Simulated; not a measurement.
# Scatterers in a Se chain started as a zigzag, part 4 of 5

Aim: how strongly do single defects scatter electrons in this chain?

DFT LDA, plane waves, PAW; relaxation of a chain's period (the session's first sound run).

So far, conductance of the junction (G₀): step 5 (the open system, 16 atoms, spin collinear, defect one Se …) 0.660.

## Step 7: Relaxing the junction, 17 atoms, spin none, defect S placed at the side, top site

This step: DFT LDA, plane waves, PAW; relaxation of a junction in a chain, ends held.

System of this step: Se chain started as a zigzag, S placed at the side, top site. The cell holds 17 atoms: 16 Se and 1 S. Cell: a = 9.000 Å, b = 7.500 Å, c = 32.578 Å, α = 90.0°, β = 90.0°, γ = 90.0°. Regions: held atoms, 12 atoms (12 Se); free atoms, 5 atoms (4 Se and 1 S). Vacuum lies along a and b. The structure's axis is c.

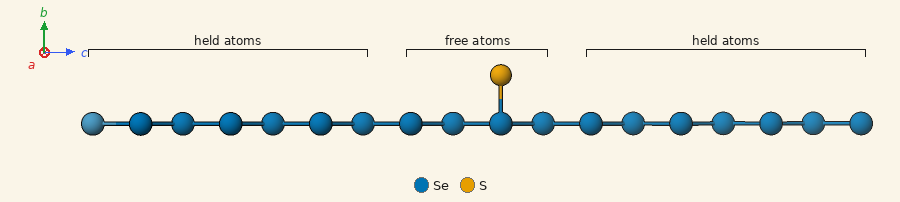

The cell of this step (selenium blue, sulfur orange). Some periodic images of atoms are drawn too.

5 atoms at the defect are free to relax, while 12 stay where the perfect chain has them, so that the ends still repeat as a lead.

input.yaml reads:

```yaml
crystal:
  lattice:
    - [9.0, 0.0, 0.0]
    - [0.0, 7.5, 0.0]
    - [0.0, 0.0, 32.5784935786]
  atoms:
    - { symbol: Se, position: [0.435294992, 0.5, 0.0] }
    - { symbol: Se, position: [0.564705008, 0.5, 0.0625] }
    - { symbol: Se, position: [0.435294992, 0.5, 0.125] }
    - { symbol: Se, position: [0.564705008, 0.5, 0.1875] }
    - { symbol: Se, position: [0.435294992, 0.5, 0.25] }
    - { symbol: Se, position: [0.564705008, 0.5, 0.3125] }
    - { symbol: Se, position: [0.435294992, 0.5, 0.375] }
    - { symbol: Se, position: [0.564705008, 0.5, 0.4375] }
    - { symbol: Se, position: [0.435294992, 0.5, 0.5] }
    - { symbol: Se, position: [0.564705008, 0.5, 0.5625] }
    - { symbol: Se, position: [0.435294992, 0.5, 0.625] }
    - { symbol: Se, position: [0.564705008, 0.5, 0.6875] }
    - { symbol: Se, position: [0.435294992, 0.5, 0.75] }
    - { symbol: Se, position: [0.564705008, 0.5, 0.8125] }
    - { symbol: Se, position: [0.435294992, 0.5, 0.875] }
    - { symbol: Se, position: [0.564705008, 0.5, 0.9375] }
    - { symbol: S, position: [0.435294992, 0.791, 0.5] }
kpoints:
  mp_grid: { grid: [1, 1, 2] }
scf:
  occupations: { method: fermi_dirac, width: 0.05 }
hamiltonian:
  xc: lda
relax:
  constraints: [{ sites: [0, 1, 2, 3, 4, 5, 10, 11, 12, 13, 14, 15] }]
  f_tol: 0.03
  max_steps: 40
```

Started as:

```console
$ dft run input.yaml --threads 4 --pin off --max-ram 8192MiB --backend cpu --events-out ev --progress --plain --runs-dir out
```

Numbers of over 12 decimals in the logs are rounded to 6 here.

The program printed:

```text
[...]
Crystal: 17 atoms, lattice volume = 2199.048 Å³
Basis set: ecut = 420 eV, 43027 PW (Γ)
Bands: 158, of which v1, the nominal top of the filled ones, is band 131 counted from 1 (130 counted from 0)
Symmetry: 1 space group operations
k-points: 2
[...]
SCF iter   1: F=—  HF=-86991.595422 eV  |F-HF|=—  |Δ(HF+E_count)|=         —  Δρ=2.53e-3  dr2=1.36e-1  ethr=1.77e-3  ⟨swp⟩=6.0  Hψ=1121  notcnv=0  defer=12
[...]
SCF iter   6: F=-86991.601840 eV  HF=-86991.601845 eV  |F-HF|=5.61e-6  |Δ(HF+E_count)|=   1.36e-5  Δρ=1.07e-5  dr2=7.74e-6  ethr=8.59e-9  ⟨swp⟩=4.0  Hψ=1114  notcnv=0
SCF 1 converged in 6 iterations: F = -86991.601840 eV  dr2 = 7.74e-6
[...]
relax step   1: F+E_penalty+E_count = -86991.60183965 eV  Δ(F+E_penalty+E_count) = +0.000e0 eV  max|allowed force component| = 1.375e0 eV/Å  Δτ_max = 0.0000 Å  (6 SCF iters, dr2 threshold 2.25e-5 eV, accepted)
[...]
SCF iter   5: F=-86991.790026 eV  HF=-86991.790092 eV  |F-HF|=6.62e-5  |Δ(HF+E_count)|=   2.80e-5  Δρ=3.22e-5  dr2=7.39e-5  ethr=3.82e-8  ⟨swp⟩=3.0  Hψ=1105  notcnv=0
SCF 2 converged in 5 iterations: F = -86991.790026 eV  dr2 = 7.39e-5
relax step   2: F+E_penalty+E_count = -86991.79002570 eV  Δ(F+E_penalty+E_count) = -1.882e-1 eV  max|allowed force component| = 5.967e-1 eV/Å  Δτ_max = 0.1009 Å  (5 SCF iters, dr2 threshold 1.00e-4 eV, accepted)
SCF iter   1: F=—  HF=-86991.881603 eV  |F-HF|=—  |Δ(HF+E_count)|=         —  Δρ=2.36e-3  dr2=8.61e-2  ethr=2.34e-3  ⟨swp⟩=4.0  Hψ=706  notcnv=0  defer=13
[...]
SCF iter   6: F=-86991.860610 eV  HF=-86991.860617 eV  |F-HF|=7.57e-6  |Δ(HF+E_count)|=   1.54e-5  Δρ=1.43e-5  dr2=9.34e-6  ethr=8.49e-9  ⟨swp⟩=2.0  Hψ=1139  notcnv=0
SCF 3 converged in 6 iterations: F = -86991.860610 eV  dr2 = 9.34e-6
relax step   3: F+E_penalty+E_count = -86991.86060977 eV  Δ(F+E_penalty+E_count) = -7.058e-2 eV  max|allowed force component| = 1.830e-1 eV/Å  Δτ_max = 0.1726 Å  (6 SCF iters, dr2 threshold 2.23e-5 eV, accepted)
[... from here on, the SCF cycles and remarks between the steps are left out ...]
relax step   4: F+E_penalty+E_count = -86991.88900880 eV  Δ(F+E_penalty+E_count) = -2.840e-2 eV  max|allowed force component| = 1.205e-1 eV/Å  Δτ_max = 0.1929 Å  (7 SCF iters, dr2 threshold 3.15e-6 eV, accepted)
relax step   5: F+E_penalty+E_count = -86991.91960820 eV  Δ(F+E_penalty+E_count) = -3.060e-2 eV  max|allowed force component| = 9.311e-2 eV/Å  Δτ_max = 0.1948 Å  (8 SCF iters, dr2 threshold 1.37e-6 eV, accepted)
relax step   6: F+E_penalty+E_count = -86991.94787258 eV  Δ(F+E_penalty+E_count) = -2.826e-2 eV  max|allowed force component| = 8.827e-2 eV/Å  Δτ_max = 0.1995 Å  (8 SCF iters, dr2 threshold 3.76e-6 eV, accepted)
relax step   7: F+E_penalty+E_count = -86991.96756740 eV  Δ(F+E_penalty+E_count) = -1.969e-2 eV  max|allowed force component| = 1.379e-1 eV/Å  Δτ_max = 0.1930 Å  (6 SCF iters, dr2 threshold 4.65e-6 eV, accepted)
relax step   8: F+E_penalty+E_count = -86991.99139692 eV  Δ(F+E_penalty+E_count) = -2.383e-2 eV  max|allowed force component| = 1.818e-1 eV/Å  Δτ_max = 0.1936 Å  (6 SCF iters, dr2 threshold 1.71e-5 eV, accepted)
relax step   9: F+E_penalty+E_count = -86992.03207671 eV  Δ(F+E_penalty+E_count) = -4.068e-2 eV  max|allowed force component| = 2.463e-1 eV/Å  Δτ_max = 0.1967 Å  (6 SCF iters, dr2 threshold 3.31e-5 eV, accepted)
relax step  10: F+E_penalty+E_count = -86992.08877442 eV  Δ(F+E_penalty+E_count) = -5.670e-2 eV  max|allowed force component| = 2.413e-1 eV/Å  Δτ_max = 0.1952 Å  (5 SCF iters, dr2 threshold 6.07e-5 eV, accepted)
relax step  11: F+E_penalty+E_count = -86992.13862051 eV  Δ(F+E_penalty+E_count) = -4.985e-2 eV  max|allowed force component| = 2.610e-1 eV/Å  Δτ_max = 0.1943 Å  (6 SCF iters, dr2 threshold 5.59e-5 eV, accepted)
relax step  12: F+E_penalty+E_count = -86992.21086726 eV  Δ(F+E_penalty+E_count) = -7.225e-2 eV  max|allowed force component| = 3.221e-1 eV/Å  Δτ_max = 0.1951 Å  (5 SCF iters, dr2 threshold 6.54e-5 eV, accepted)
relax step  13: F+E_penalty+E_count = -86992.30402548 eV  Δ(F+E_penalty+E_count) = -9.316e-2 eV  max|allowed force component| = 4.318e-1 eV/Å  Δτ_max = 0.1935 Å  (5 SCF iters, dr2 threshold 1.00e-4 eV, accepted)
relax step  14: F+E_penalty+E_count = -86992.38889438 eV  Δ(F+E_penalty+E_count) = -8.487e-2 eV  max|allowed force component| = 2.455e-1 eV/Å  Δτ_max = 0.1908 Å  (5 SCF iters, dr2 threshold 1.00e-4 eV, accepted)
relax step  15: F+E_penalty+E_count = -86992.48065306 eV  Δ(F+E_penalty+E_count) = -9.176e-2 eV  max|allowed force component| = 4.110e-1 eV/Å  Δτ_max = 0.1955 Å  (5 SCF iters, dr2 threshold 1.95e-5 eV, accepted)
relax step  16: F+E_penalty+E_count = -86992.58549721 eV  Δ(F+E_penalty+E_count) = -1.048e-1 eV  max|allowed force component| = 4.508e-1 eV/Å  Δτ_max = 0.1951 Å  (5 SCF iters, dr2 threshold 5.46e-5 eV, accepted)
relax step  17: F+E_penalty+E_count = -86992.72690437 eV  Δ(F+E_penalty+E_count) = -1.414e-1 eV  max|allowed force component| = 5.558e-1 eV/Å  Δτ_max = 0.1933 Å  (5 SCF iters, dr2 threshold 1.00e-4 eV, accepted)
relax step  18: F+E_penalty+E_count = -86992.81274923 eV  Δ(F+E_penalty+E_count) = -8.584e-2 eV  max|allowed force component| = 2.575e-1 eV/Å  Δτ_max = 0.1947 Å  (5 SCF iters, dr2 threshold 1.00e-4 eV, accepted)
relax step  19: F+E_penalty+E_count = -86992.75701847 eV  Δ(F+E_penalty+E_count) = +5.573e-2 eV  max|allowed force component| = 9.009e-1 eV/Å  Δτ_max = 0.1936 Å  (5 SCF iters, dr2 threshold 1.42e-5 eV, rejected (line search))
relax step  20: F+E_penalty+E_count = -86992.84401979 eV  Δ(F+E_penalty+E_count) = -3.127e-2 eV  max|allowed force component| = 1.246e-1 eV/Å  Δτ_max = 0.0943 Å  (7 SCF iters, accepted)
relax step  21: F+E_penalty+E_count = -86992.86170553 eV  Δ(F+E_penalty+E_count) = -1.769e-2 eV  max|allowed force component| = 8.610e-2 eV/Å  Δτ_max = 0.1000 Å  (5 SCF iters, dr2 threshold 3.33e-6 eV, accepted)
relax step  22: F+E_penalty+E_count = -86992.88064749 eV  Δ(F+E_penalty+E_count) = -1.894e-2 eV  max|allowed force component| = 4.945e-2 eV/Å  Δτ_max = 0.1500 Å  (5 SCF iters, dr2 threshold 1.73e-6 eV, accepted)
relax step  23: F+E_penalty+E_count = -86992.89546390 eV  Δ(F+E_penalty+E_count) = -1.482e-2 eV  max|allowed force component| = 6.446e-2 eV/Å  Δτ_max = 0.1948 Å  (7 SCF iters, accepted)
relax step  24: F+E_penalty+E_count = -86992.90199173 eV  Δ(F+E_penalty+E_count) = -6.528e-3 eV  max|allowed force component| = 5.159e-2 eV/Å  Δτ_max = 0.1919 Å  (6 SCF iters, dr2 threshold 1.37e-6 eV, accepted)
relax step  25: F+E_penalty+E_count = -86992.90384275 eV  Δ(F+E_penalty+E_count) = -1.851e-3 eV  max|allowed force component| = 3.740e-2 eV/Å  Δτ_max = 0.1236 Å  (5 SCF iters, dr2 threshold 1.71e-6 eV, accepted)
relax step  26: F+E_penalty+E_count = -86992.90494936 eV  Δ(F+E_penalty+E_count) = -1.107e-3 eV  max|allowed force component| = 2.446e-2 eV/Å  Δτ_max = 0.0830 Å  (6 SCF iters, accepted)
relax step  27: F+E_penalty+E_count = -86992.90555149 eV  Δ(F+E_penalty+E_count) = -6.021e-4 eV  max|allowed force component| = 2.368e-2 eV/Å  Δτ_max = 0.0474 Å  (6 SCF iters, accepted)
relax step  28: F+E_penalty+E_count = -86992.90621189 eV  Δ(F+E_penalty+E_count) = -6.604e-4 eV  max|allowed force component| = 2.411e-2 eV/Å  Δτ_max = 0.0910 Å  (6 SCF iters, accepted)
relax step  29: F+E_penalty+E_count = -86992.90634215 eV  Δ(F+E_penalty+E_count) = -1.303e-4 eV  max|allowed force component| = 3.329e-2 eV/Å  Δτ_max = 0.0434 Å  (6 SCF iters, accepted)
relax step  30: F+E_penalty+E_count = -86992.90646816 eV  Δ(F+E_penalty+E_count) = -1.260e-4 eV  max|allowed force component| = 1.263e-2 eV/Å  Δτ_max = 0.0201 Å  (4 SCF iters, dr2 threshold 1.11e-6 eV, accepted)
[...]
SCF iter   3: F=-86992.906468 eV  HF=-86992.906468 eV  |F-HF|=1.16e-9  |Δ(HF+E_count)|=   1.09e-7  Δρ=3.57e-7  dr2=3.46e-9  ethr=3.82e-11  ⟨swp⟩=2.0  Hψ=1136  notcnv=0
SCF 31 converged in 3 iterations: F = -86992.906468 eV  dr2 = 3.46e-9
relax step  31: F+E_penalty+E_count = -86992.90646838 eV  Δ(F+E_penalty+E_count) = -2.159e-7 eV  max|allowed force component| = 1.260e-2 eV/Å  Δτ_max = 0.0000 Å  (3 SCF iters, accepted)
SCF converged after 3 iterations
Free energy (F): -86992.906468 eV
[...]
Internal energy: -86992.864150 eV  (E = F + TS)
E sigma→0 (E₀):  -86992.885309 eV
Entropy (-TS):   -0.042318 eV (-2.489 meV/atom)
Fermi energy:    -2.750305 eV
[...]
--- Forces (eV/Å), atoms counted from 1 ---
  atom   1  Se    -0.14855583    -0.03074060    -0.01105046
  atom   2  Se     0.10361538    -0.00524976    -0.00737945
  atom   3  Se    -0.05403014     0.03024455     0.03152486
  atom   4  Se     0.08455569     0.05466759     0.00067874
  atom   5  Se    -0.14113975    -0.02840689     0.06662888
  atom   6  Se     0.05563829    -0.02788993     0.07741131
  atom   7  Se     0.00267605     0.00102052     0.00151226
  atom   8  Se    -0.01256028     0.00423415     0.00694377
  atom   9  Se     0.01260217    -0.00216252    -0.00610966
  atom  10  Se    -0.00152587     0.00233989     0.00026331
  atom  11  Se     0.07768171     0.00300156    -0.03234084
  atom  12  Se     0.09093241    -0.05822439    -0.25109794
  atom  13  Se    -0.16101875    -0.02486820     0.10724268
  atom  14  Se     0.00161441     0.05495739     0.03081653
  atom  15  Se    -0.05214203     0.03404746    -0.01325961
  atom  16  Se     0.14211436    -0.00066784     0.00114721
  atom  17  S     -0.00041068    -0.00626829    -0.00296165
  max |Σ_I F_I| component: 4.71e-5 eV/Å
--- Relaxed structure (31 steps of the walk, 30 accepted, 0 SCFs on fresh bases) ---
  F+E_penalty+E_count = -86992.90646838 eV   max|allowed force component| = 1.260e-2 eV/Å
  atoms:
    - { symbol: Se, position: [0.435295, 0.5, 0.0] }
    - { symbol: Se, position: [0.564705008, 0.5, 0.0625] }
    - { symbol: Se, position: [0.435295, 0.5, 0.125] }
    - { symbol: Se, position: [0.564705008, 0.5, 0.1875] }
    - { symbol: Se, position: [0.435295, 0.5, 0.25] }
    - { symbol: Se, position: [0.564705008, 0.5, 0.3125] }
    - { symbol: Se, position: [0.432429, 0.455503, 0.374726] }
    - { symbol: Se, position: [0.518991, 0.511674, 0.441569] }
    - { symbol: Se, position: [0.334169, 0.606864, 0.488156] }
    - { symbol: Se, position: [0.571245, 0.655893, 0.574281] }
    - { symbol: Se, position: [0.435295, 0.5, 0.625] }
    - { symbol: Se, position: [0.564705008, 0.5, 0.6875] }
    - { symbol: Se, position: [0.435295, 0.5, 0.75] }
    - { symbol: Se, position: [0.564705008, 0.5, 0.8125] }
    - { symbol: Se, position: [0.435295, 0.5, 0.875000] }
    - { symbol: Se, position: [0.564705008, 0.5, 0.9375] }
    - { symbol: S, position: [0.426729, 0.800511, 0.531580] }
```

Elapsed: 3.2 min, on 4 threads of AMD EPYC 7B13 (Zen 3), shared host; peak memory 3.2 GiB; 12 min of CPU time.

The steps of the relaxation (22 of 31):

```tsv
step	energy less that of the first step (eV)	largest force component (eV/Å)
1	0.0000	1.3750
2	-0.1882	0.5967
4	-0.2872	0.1205
5	-0.3178	0.0931
7	-0.3657	0.1379
8	-0.3896	0.1818
10	-0.4869	0.2413
11	-0.5368	0.2610
12	-0.6090	0.3221
14	-0.7871	0.2455
15	-0.8788	0.4110
17	-1.1251	0.5558
18	-1.2109	0.2575
20	-1.2422	0.1246
21	-1.2599	0.0861
22	-1.2788	0.0494
24	-1.3002	0.0516
25	-1.3020	0.0374
27	-1.3037	0.0237
28	-1.3044	0.0241
30	-1.3046	0.0126
31	-1.3046	0.0126
```

Relaxation step 19 was tried and not accepted.

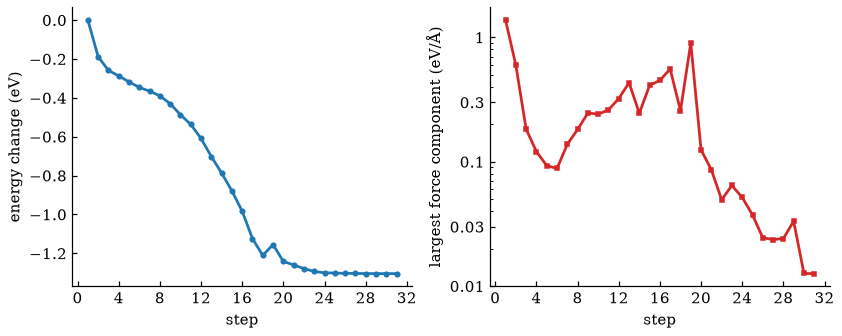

Energy and largest force along the relaxation.

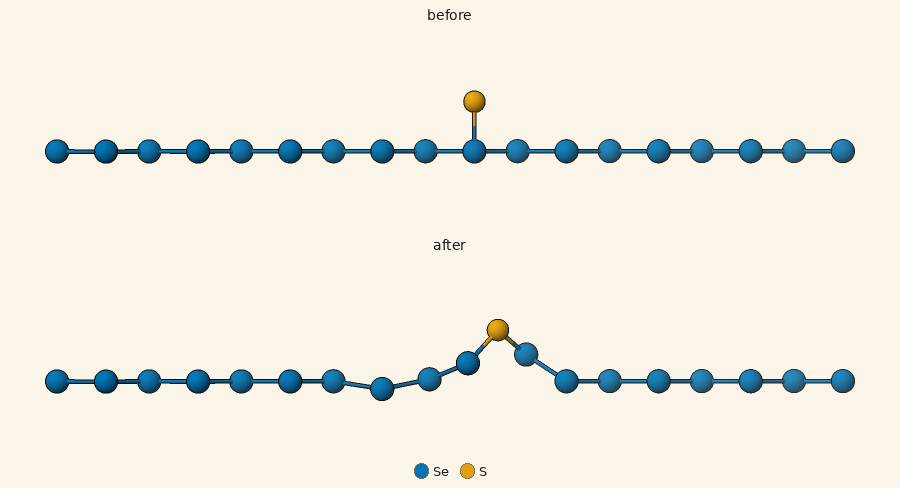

The structure before and after the relaxation, drawn at the same scale.

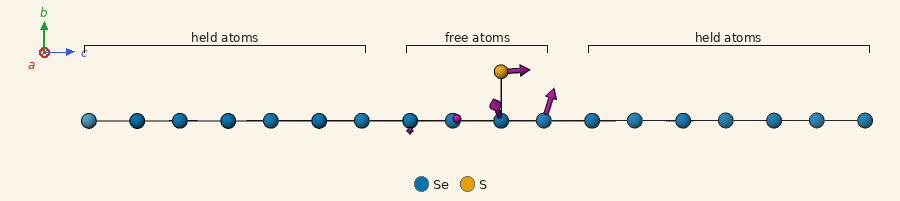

Displacements in the relaxation, scaled; the longest in the cell stands for 1.27 Å. Some periodic images of atoms are drawn too.

The atoms that moved most (Å):

```tsv
atom	dx	dy	dz	length
Se9	-0.910	0.801	-0.386	1.273
Se10	0.059	1.169	0.384	1.232
S17	-0.077	0.071	1.029	1.034
Se8	-0.411	0.088	0.133	0.441
Se7	-0.026	-0.334	-0.009	0.335
```

Numbers from this step:

| Property | Result |
| --- | --- |
| energy at zero smearing | -86992.8853 eV |

The largest force component on a free atom ends at 0.013 eV/Å, under the limit of 0.03. S ends nearest to Se at 2.19 Å and Se at 2.19 Å. 2 atoms of the wire itself, hydrogen apart, moved by over 0.45 Å, up to 1.27 Å.

(Part 4 of 5 ends here.)

[Logs are printed without paths, hosts, clocks, repeated set-up lines and the standing remarks that a program may print on its own settings, such as how far it seeks lower states.]

[Hosts, paths, dates, database ids (printed as entryN), source tags and the programs' standing remarks are cut or masked in the printed files.]
